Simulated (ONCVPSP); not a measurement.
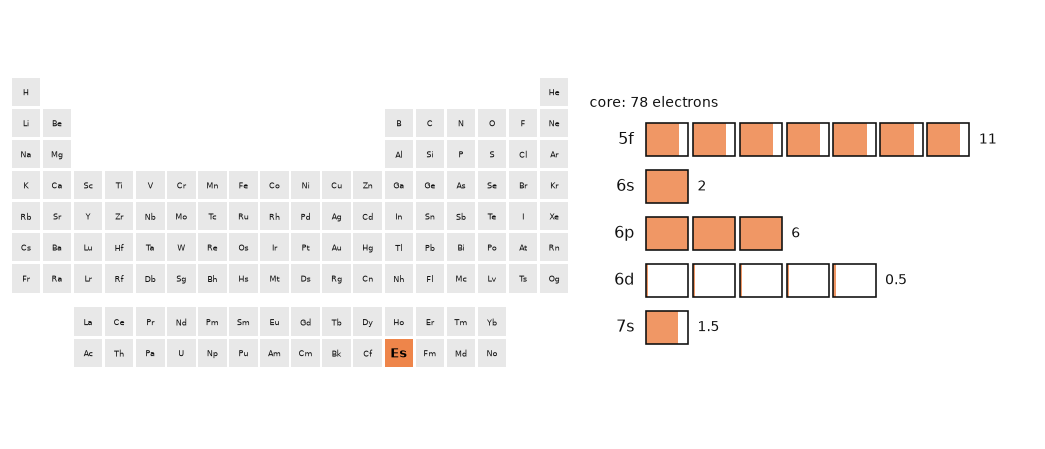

Left, the place of einsteinium in the periodic table; right, the valence shells of the reference configuration: a box for each of the 2l + 1 orbitals, shaded by the share of the shell that is filled, with the electron count at the right.

# Run report: Es, pseudopotential generation (part 1 of 2)

Einsteinium (Es, Z = 99), core [Xe] 4f14 5d10, reference valence 5f11 6s2 6p6 6d0.5 7s1.5, valence charge 21. Computed at this level: ONCV potential, PBE, fully relativistic, made with ONCVPSP 4.0.1.

The input:
```
# ATOM AND REFERENCE CONFIGURATION
# atsym  z   nc   nv     iexc    psfile
  Es 99.00   13    5        4      upf
#
#   n    l    f
    1    0    2.00
    2    0    2.00
    2    1    6.00
    3    0    2.00
    3    1    6.00
    3    2   10.00
    4    0    2.00
    4    1    6.00
    4    2   10.00
    4    3   14.00
    5    0    2.00
    5    1    6.00
    5    2   10.00
    5    3   11.00
    6    0    2.00
    6    1    6.00
    6    2    0.50
    7    0    1.50
#
# PSEUDOPOTENTIAL AND OPTIMIZATION
# lmax
    3
#
#   l,   rc,      ep,       ncon, nbas, qcut
    0    2.05    0.00    4    7    4.60
    1    1.60    0.00    4    9    4.40
    2    3.95    0.00    4    9    3.30
    3    1.14    0.00    4    8   12.00
#
# LOCAL POTENTIAL
# lloc, lpopt,  rc(5),   dvloc0
    4    5    1.14    0.00
#
# VANDERBILT-KLEINMAN-BYLANDER PROJECTORs
# l, nproj, debl
    0    2    1.00
    1    2    1.40
    2    2    3.00
    3    2    4.00
#
# MODEL CORE CHARGE
# icmod, fcfact, rcfact
    3    2.50    1.75
#
# LOG DERIVATIVE ANALYSIS
# epsh1, epsh2, depsh
   -4.00    5.00    0.02
#
# OUTPUT GRID
# rlmax, drl
    6.00    0.01
#
# TEST CONFIGURATIONS
# ncnf
    4
# nvcnf
#   n    l    f
    5
    5    3   11.00
    6    0    2.00
    6    1    6.00
    6    2    0.00
    7    0    2.00
#
    5
    5    3   11.00
    6    0    2.00
    6    1    6.00
    6    2    0.00
    7    0    1.00
#
    5
    5    3   11.00
    6    0    2.00
    6    1    6.00
    6    2    0.00
    7    0    0.00
#
    5
    5    3    9.00
    6    0    2.00
    6    1    6.00
    6    2    0.00
    7    0    0.00
#
```

Run as:
```bash
oncvpspr.x < Es.dat > Es.out
```

Output (extracts):
```
ONCVPSP  (Optimized Norm-Conservinng Vanderbilt PSeudopotential)
relativistic version 4.0.1

#   n    l    f        energy (Ha)
    1    0    2.00    -5.1071264D+03
    2    0    2.00    -9.8130858D+02
    2    1    6.00    -7.4359249D+02    -9.4783513D+02
    3    0    2.00    -2.5330435D+02
    3    1    6.00    -1.9022808D+02    -2.3819981D+02
    3    2   10.00    -1.5798010D+02    -1.6725058D+02
    4    0    2.00    -6.7170168D+01
    4    1    6.00    -4.7278645D+01    -6.0241495D+01
    4    2   10.00    -3.4244336D+01    -3.6553943D+01
    4    3   14.00    -1.9476229D+01    -2.0113524D+01
    5    0    2.00    -1.5337959D+01
    5    1    6.00    -9.1858258D+00    -1.2510219D+01
    5    2   10.00    -4.6098173D+00    -5.1017941D+00
    5    3   11.00    -1.3218349D-01    -1.9755914D-01
    6    0    2.00    -2.1235521D+00
    6    1    6.00    -7.8882984D-01    -1.2932823D+00
    6    2    0.50    -2.1462053D-02    -3.4983920D-02
    7    0    1.50    -1.5002911D-01

Reference configufation results
  iterations    36
  all-electron total energy (Ha)   -3.40069904D+04

Begin loop to  construct optimized pseudo wave functions
and semi-local pseudopoentials for all angular momenta

Calculating optimized projector #   1

 for l=   0

    Fraction of norm inside rc  0.953977
    Optimizing pswf for qcut=   4.59 a_B^-1,  ecut=  10.54 Ha
    Residual kinetic energy error=  5.80D-04 Ha

    Energy error per electron        Cutoff
         Ha          eV             Ha
         0.01000     0.27211        6.53
         0.00100     0.02721        9.78
         0.00010     0.00272       26.30
         0.00001     0.00027       34.36

Calculating optimized projector #   2

 for l=   0

    Fraction of norm inside rc  0.055020
    Optimizing pswf for qcut=   4.59 a_B^-1,  ecut=  10.54 Ha
    Residual kinetic energy error=  3.97D-04 Ha

    Energy error per electron        Cutoff
         Ha          eV             Ha
         0.01000     0.27211        2.99
         0.00100     0.02721        9.17
         0.00010     0.00272       18.34
         0.00001     0.00027       36.27

   Wellstate for l =  1  n =  7 kap= -2
     eigenvalue =   0.6112
     asymptotic potential =   1.1112
     half-point radius =  3.5034

Calculating optimized projector #   1

 for l=   1

    Fraction of norm inside rc  0.465026
    Optimizing pswf for qcut=   4.41 a_B^-1,  ecut=   9.71 Ha
    Residual kinetic energy error=  1.17D-02 Ha

    Energy error per electron        Cutoff
         Ha          eV             Ha
         0.01000     0.27211       10.20
         0.00100     0.02721       70.12
         0.00010     0.00272      105.46
         0.00001     0.00027      134.30

Calculating optimized projector #   2

 for l=   1

    Fraction of norm inside rc  0.123239
    Optimizing pswf for qcut=   4.41 a_B^-1,  ecut=   9.71 Ha
    Residual kinetic energy error=  7.34D-03 Ha

    Energy error per electron        Cutoff
         Ha          eV             Ha
         0.01000     0.27211        8.73
         0.00100     0.02721       25.64
         0.00010     0.00272      121.69
         0.00001     0.00027      142.41

   Wellstate for l =  1  n =  7 kap=  1
     eigenvalue =   0.1067

Calculating optimized projector #   1

 for l=   1

    Fraction of norm inside rc  0.681972
    Optimizing pswf for qcut=   4.41 a_B^-1,  ecut=   9.71 Ha
    Residual kinetic energy error=  8.95D-03 Ha

    Energy error per electron        Cutoff
         Ha          eV             Ha
         0.01000     0.27211        7.76
         0.00100     0.02721       87.20
         0.00010     0.00272      108.10
         0.00001     0.00027      141.50

Calculating optimized projector #   2

 for l=   1

    Fraction of norm inside rc  0.107721
    Optimizing pswf for qcut=   4.41 a_B^-1,  ecut=   9.71 Ha
    Residual kinetic energy error=  4.46D-03 Ha

    Energy error per electron        Cutoff
         Ha          eV             Ha
         0.01000     0.27211        5.92
         0.00100     0.02721       21.36
         0.00010     0.00272       64.98
         0.00001     0.00027      130.79

   Wellstate for l =  2  n = 11 kap= -3
     eigenvalue =   2.9785
     asymptotic potential =   3.4785
     half-point radius =  7.1821

Calculating optimized projector #   1

 for l=   2

    Fraction of norm inside rc  0.511447
    Optimizing pswf for qcut=   3.30 a_B^-1,  ecut=   5.43 Ha
    Residual kinetic energy error=  8.13D-06 Ha

    Energy error per electron        Cutoff
         Ha          eV             Ha
         0.01000     0.27211        2.72
         0.00100     0.02721        3.75
         0.00010     0.00272        4.73
         0.00001     0.00027        5.83

Calculating optimized projector #   2

 for l=   2

    Fraction of norm inside rc  0.189168
    Optimizing pswf for qcut=   3.30 a_B^-1,  ecut=   5.43 Ha
    Residual kinetic energy error=  3.54D-03 Ha

    Energy error per electron        Cutoff
         Ha          eV             Ha
         0.01000     0.27211        5.29
         0.00100     0.02721        8.90
         0.00010     0.00272       23.68
         0.00001     0.00027       28.29

   Wellstate for l =  2  n = 11 kap=  2
     eigenvalue =   2.9650

Calculating optimized projector #   1

 for l=   2

    Fraction of norm inside rc  0.628812
    Optimizing pswf for qcut=   3.30 a_B^-1,  ecut=   5.43 Ha
    Residual kinetic energy error=  1.53D-05 Ha

    Energy error per electron        Cutoff
         Ha          eV             Ha
         0.01000     0.27211        3.06
         0.00100     0.02721        3.99
         0.00010     0.00272        5.01
         0.00001     0.00027        6.41

Calculating optimized projector #   2

 for l=   2

    Fraction of norm inside rc  0.194169
    Optimizing pswf for qcut=   3.30 a_B^-1,  ecut=   5.43 Ha
    Residual kinetic energy error=  5.87D-03 Ha

    Energy error per electron        Cutoff
         Ha          eV             Ha
         0.01000     0.27211        5.44
         0.00100     0.02721       12.18
         0.00010     0.00272       24.81
         0.00001     0.00027       30.30

   Wellstate for l =  3  n =  7 kap= -4
     eigenvalue =   3.8678
     asymptotic potential =   4.3678
     half-point radius =  2.7915

Calculating optimized projector #   1

 for l=   3

    Fraction of norm inside rc  0.566742
    Optimizing pswf for qcut=  11.99 a_B^-1,  ecut=  71.89 Ha
    Residual kinetic energy error=  3.55D-04 Ha

    Energy error per electron        Cutoff
         Ha          eV             Ha
         0.01000     0.27211       57.11
         0.00100     0.02721       66.97
         0.00010     0.00272      132.15
         0.00001     0.00027      211.85

Calculating optimized projector #   2

 for l=   3

    Fraction of norm inside rc  0.063197
    Optimizing pswf for qcut=  11.99 a_B^-1,  ecut=  71.89 Ha
    Residual kinetic energy error=  3.95D-04 Ha

    Energy error per electron        Cutoff
         Ha          eV             Ha
         0.01000     0.27211       55.72
         0.00100     0.02721       67.38
         0.00010     0.00272       96.12
         0.00001     0.00027      209.63

   Wellstate for l =  3  n =  7 kap=  3
     eigenvalue =   3.8024

Calculating optimized projector #   1

 for l=   3

    Fraction of norm inside rc  0.598444
    Optimizing pswf for qcut=  11.99 a_B^-1,  ecut=  71.89 Ha
    Residual kinetic energy error=  4.30D-04 Ha

    Energy error per electron        Cutoff
         Ha          eV             Ha
         0.01000     0.27211       57.96
         0.00100     0.02721       67.86
         0.00010     0.00272      141.05
         0.00001     0.00027      213.75

Calculating optimized projector #   2

 for l=   3

    Fraction of norm inside rc  0.062549
    Optimizing pswf for qcut=  11.99 a_B^-1,  ecut=  71.89 Ha
    Residual kinetic energy error=  4.62D-04 Ha

    Energy error per electron        Cutoff
         Ha          eV             Ha
         0.01000     0.27211       56.42
         0.00100     0.02721       68.10
         0.00010     0.00272       99.48
         0.00001     0.00027      215.54

Construct Vanderbilt / Kleinmman-Bylander projectors

B matrix Hermiticity error, ll=  0  kap= -1
   1   2    2.1882D-04

  Orthonormal projector coefficients  1.5765E+01  1.9272E+00

B matrix Hermiticity error, ll=  1  kap= -2
   1   2    1.9207D-04

  Orthonormal projector coefficients  1.4175E+01  3.8258E+00

B matrix Hermiticity error, ll=  1  kap=  1
   1   2    3.0040D-04

  Orthonormal projector coefficients  1.4224E+01  3.7532E+00

B matrix Hermiticity error, ll=  2  kap= -3
   1   2    8.8094D-05

  Orthonormal projector coefficients  5.1122E+00 -8.8284E-01

B matrix Hermiticity error, ll=  2  kap=  2
   1   2    1.0724D-04

  Orthonormal projector coefficients  5.5950E+00 -7.3616E-01

B matrix Hermiticity error, ll=  3  kap= -4
   1   2   -9.0283D-04

  Orthonormal projector coefficients -6.6259E+00 -2.4452E+00

B matrix Hermiticity error, ll=  3  kap=  3
   1   2   -9.4560D-04

  Orthonormal projector coefficients -6.9757E+00 -2.5699E+00

 Orthonormal scalar projector coefficients, l =  1
  1.3837E+01  3.6441E+00  4.8976E-01  2.1385E-02

 Orthonormal spin-orbit projector coefficients, l =  1
 -3.4535E+00  3.0278E+00  7.2136E-01 -2.8007E-01

 Orthonormal scalar projector coefficients, l =  2
  5.2978E+00 -8.1129E-01 -5.5367E-03  1.8830E-04

 Orthonormal spin-orbit projector coefficients, l =  2
 -3.2377E-01  4.8635E-02  2.7907E-02 -4.5320E-03

 Orthonormal scalar projector coefficients, l =  3
 -6.7755E+00 -2.4988E+00 -2.0513E-04 -5.4675E-06

 Orthonormal spin-orbit projector coefficients, l =  3
  1.0600E-01  3.5102E-02 -5.4603E-03 -1.0384E-04

Model core correction analysis
  based on d2Exc/dn_idn_j

d2excae - all-electron derivatives

   -1.266271D-02   -1.154462D-02   -8.412129D-03   -1.934524D-03
   -1.540461D-03
   -1.154457D-02   -1.687398D-02   -1.286624D-02   -1.908029D-03
   -9.336053D-04
   -8.412086D-03   -1.286625D-02   -1.383633D-02   -4.406226D-03
   -2.650064D-03
   -1.934441D-03   -1.908006D-03   -4.406085D-03   -1.405319D-02
   -1.637359D-02
   -1.540268D-03   -9.335094D-04   -2.649515D-03   -1.637369D-02
   -2.214518D-02

d2excps - pseudofunction derivatives with no core correction

   -2.581323D-02   -2.211124D-02   -1.408176D-02   -2.472526D-03
   -2.413959D-03
   -2.211108D-02   -2.405226D-02   -1.684180D-02   -2.271905D-03
   -1.488861D-03
   -1.408167D-02   -1.684161D-02   -1.930271D-02   -5.816304D-03
   -3.415400D-03
   -2.472359D-03   -2.271807D-03   -5.816060D-03   -1.763796D-02
   -1.993157D-02
   -2.413537D-03   -1.488167D-03   -3.414147D-03   -1.993165D-02
   -2.638755D-02

rms 2nd derivative error    5.051122E-03

rmatch, rhocmatch    0.9376   17.1291

Teter function model core charge with specified parameters

d2excps - pseudofunction derivatives with core correction

   -1.697449D-02   -1.476584D-02   -1.043581D-02   -2.267296D-03
   -1.996538D-03
   -1.476584D-02   -1.536566D-02   -1.254561D-02   -2.020622D-03
   -1.055379D-03
   -1.043574D-02   -1.254554D-02   -1.559302D-02   -5.403992D-03
   -3.272665D-03
   -2.267142D-03   -2.020534D-03   -5.403724D-03   -1.743461D-02
   -1.981159D-02
   -1.996107D-03   -1.055103D-03   -3.271417D-03   -1.981169D-02
   -2.624510D-02

rms 2nd derivative error    2.082709E-03

Pseudoatom total energy -145.251102

Diagnostic tests using Vanderbilt-Kleinman-Bylander pseudopotentials
  relativistic with J = L +/- 1/2 projectors

   l  kap   rcore       rmatch      e in        delta e    norm test   slope test

   0  -1   2.0529349   2.1152665  -2.1235521   0.0000025   1.0002236   1.0002153
   0  -1   2.0529349   2.1152665  -0.1500291   0.0000019   1.0000305   1.0000246

   1  -2   1.6064158   1.6551901  -0.7888298  -0.0000143   1.0000881   1.0001279
   1   1   1.6064158   1.6551901  -1.2932823  -0.0000039   1.0001477   1.0001511
   1  -2   1.6064158   1.6551901   0.6111702  -0.0000381   1.0008572   1.0008572
   1   1   1.6064158   1.6551901   0.4556558  -0.0000026   1.0004680   1.0004680

   2  -3   3.9641772   4.0845382  -0.0214621  -0.0000001   0.9999487   0.9999515
   2   2   3.9641772   4.0845382  -0.0349839   0.0000001   0.9999506   0.9999456
   2  -3   3.9641772   4.0845382   2.9785379   0.0000265   1.0001118   1.0001118
   2   2   3.9641772   4.0845382   2.9613832   0.0000233   1.0001243   1.0001243

   3  -4   1.1422813   1.1769635  -0.1321835  -0.0000297   1.0002295   1.0002550
   3   3   1.1422813   1.1769635  -0.1975591   0.0000994   1.0002781   1.0000977
   3  -4   1.1422813   1.1769635   3.8678165  -0.0000433   1.0008523   1.0008523
   3   3   1.1422813   1.1769635   3.8525474  -0.0000111   1.0008416   1.0008416

Diagnostic tests using Vanderbilt-Kleinman-Bylander pseudopotentials
  relativistic with scalar and spin-orbit non-local projectors

   l  kap   rcore       rmatch      e in        delta e    norm test   slope test

   0  -1   2.0529349   2.1152665  -2.1235521   0.0000025   1.0002236   1.0002153
   0  -1   2.0529349   2.1152665  -0.1500291   0.0000019   1.0000305   1.0000246

   1  -2   1.6064158   1.6551901  -0.7888298  -0.0000143   1.0000881   1.0001279
   1   1   1.6064158   1.6551901  -1.2932823  -0.0000039   1.0001477   1.0001511
   1  -2   1.6064158   1.6551901   0.6111702  -0.0000381   1.0008572   1.0008572
   1   1   1.6064158   1.6551901   0.4556558  -0.0000026   1.0004680   1.0004680

   2  -3   3.9641772   4.0845382  -0.0214621  -0.0000536   0.9997639   0.9975563
   2   2   3.9641772   4.0845382  -0.0349839  -0.0000645   0.9999126   0.9985361
   2  -3   3.9641772   4.0845382   2.9785379   0.0000265   1.0001114   1.0001114
   2   2   3.9641772   4.0845382   2.9613832   0.0000233   1.0001243   1.0001243

   3  -4   1.1422813   1.1769635  -0.1321835   0.0000050   1.0002367   1.0003133
   3   3   1.1422813   1.1769635  -0.1975591   0.0001024   1.0002785   1.0001018
   3  -4   1.1422813   1.1769635   3.8678165  -0.0000322   1.0008575   1.0008575
   3   3   1.1422813   1.1769635   3.8525474  -0.0000109   1.0008420   1.0008420

Ghost test for J = L + 1/2

 Testing for bound ghosts
   n   l    E NL Schr. Eq   E Basis Diag.   E Cutoff

       0                       -4.996678     45.25  WARNING - GHOST(-)
   1   0       -2.123550       -2.123542     45.25
   2   0       -0.150027       -0.113216     45.25

   2   1       -0.788844       -0.787297    153.13

   3   2       -0.021462       -0.019451     28.18

   4   3       -0.132213       -0.119469    297.66

 Testing for highly-localized positive-energy ghosts
       l    <radius>/rc     E Basis Diag.   E Cutoff

       1        0.284891        0.851088    153.13  WARNING - GHOST(+)

       2        0.317950        0.709167     28.18  WARNING - GHOST(+)

Ghost test for J = L - 1/2

 Testing for bound ghosts
   n   l    E NL Schr. Eq   E Basis Diag.   E Cutoff

       0                       -4.996678     45.25  WARNING - GHOST(-)
   1   0       -2.123550       -2.123542     45.25
   2   0       -0.150027       -0.113216     45.25

   2   1       -1.293286       -1.293134    153.13

   3   2       -0.034984       -0.034043     28.18

   4   3       -0.197460       -0.187739    297.66

 Testing for highly-localized positive-energy ghosts
       l    <radius>/rc     E Basis Diag.   E Cutoff

       1        0.795529        3.513369    153.13  WARNING - GHOST(+)

       2        0.750242        1.341256     28.18  WARNING - GHOST(+)

Test configuration 0

   n   l kap    f        eae           eps        diff
   1   0  -1  2.0000-5107.12635787
   2   0  -1  2.0000 -981.30858397
   2   1  -2  4.0000 -743.59249234
   2   1   1  2.0000 -947.83512873
   3   0  -1  2.0000 -253.30434561
   3   1  -2  4.0000 -190.22808409
   3   1   1  2.0000 -238.19980738
   3   2  -3  6.0000 -157.98010251
   3   2   2  4.0000 -167.25057798
   4   0  -1  2.0000  -67.17016795
   4   1  -2  4.0000  -47.27864531
   4   1   1  2.0000  -60.24149496
   4   2  -3  6.0000  -34.24433586
   4   2   2  4.0000  -36.55394254
   4   3  -4  8.0000  -19.47622860
   4   3   3  6.0000  -20.11352435
   5   0  -1  2.0000  -15.33795890
   5   1  -2  4.0000   -9.18582583
   5   1   1  2.0000  -12.51021914
   5   2  -3  6.0000   -4.60981726
   5   2   2  4.0000   -5.10179411
   5   3  -4  6.2857   -0.13218349   -0.13221318   -2.97E-05
   5   3   3  4.7143   -0.19755914   -0.19745974    9.94E-05
   6   0  -1  2.0000   -2.12355213   -2.12354965    2.48E-06
   6   1  -2  4.0000   -0.78882984   -0.78884415   -1.43E-05
   6   1   1  2.0000   -1.29328228   -1.29328619   -3.91E-06
   6   2  -3  0.3000   -0.02146205   -0.02146215   -9.49E-08
   6   2   2  0.2000   -0.03498392   -0.03498378    1.35E-07
   7   0  -1  1.5000   -0.15002911   -0.15002720    1.91E-06

    Total energies and differences
      AE_ref= -3.40069904E+04  AE_tst= -3.40069904E+04  dif=  0.00E+00
      PS_ref= -1.45251102E+02  PS_tst= -1.45251102E+02  dif=  1.02E-12
      PSP excitation error= -1.02E-12

Test configuration 1

   n   l kap    f        eae           eps        diff
   1   0  -1  2.0000-5107.12543904
   2   0  -1  2.0000 -981.30847533
   2   1  -2  4.0000 -743.59241685
   2   1   1  2.0000 -947.83494478
   3   0  -1  2.0000 -253.30415450
   3   1  -2  4.0000 -190.22789142
   3   1   1  2.0000 -238.19961936
   3   2  -3  6.0000 -157.97996153
   3   2   2  4.0000 -167.25044578
   4   0  -1  2.0000  -67.16999397
   4   1  -2  4.0000  -47.27849693
   4   1   1  2.0000  -60.24132121
   4   2  -3  6.0000  -34.24420331
   4   2   2  4.0000  -36.55380347
   4   3  -4  8.0000  -19.47607386
   4   3   3  6.0000  -20.11336706
   5   0  -1  2.0000  -15.33796177
   5   1  -2  4.0000   -9.18597207
   5   1   1  2.0000  -12.51024715
   5   2  -3  6.0000   -4.61021805
   5   2   2  4.0000   -5.10212414
   5   3  -4  6.2857   -0.13288669   -0.13154622    1.34E-03
   5   3   3  4.7143   -0.19828692   -0.19674226    1.54E-03
   6   0  -1  2.0000   -2.12489498   -2.12335835    1.54E-03
   6   1  -2  4.0000   -0.78918113   -0.78873631    4.45E-04
   6   1   1  2.0000   -1.29435060   -1.29349586    8.55E-04
   6   2  -3  0.0000   -0.01903715   -0.01903715    0.00E+00
   6   2   2  0.0000   -0.03303536   -0.03303536    0.00E+00
   7   0  -1  2.0000   -0.14799850   -0.14792603    7.25E-05

    Total energies and differences
      AE_ref= -3.40069904E+04  AE_tst= -3.40070520E+04  dif= -6.16E-02
      PS_ref= -1.45251102E+02  PS_tst= -1.45312733E+02  dif= -6.16E-02
      PSP excitation error=  1.98E-05

Test configuration 2

psatom_r: WARNING lschvkbb convergence error n,l,kap,iter=   3   2  -3
```

(Continued in part 2.) Outcome of the run: generated, with a ghost state.

The ONCVPSP run behind this took 12 s (wall time) on one thread (processor not recorded).
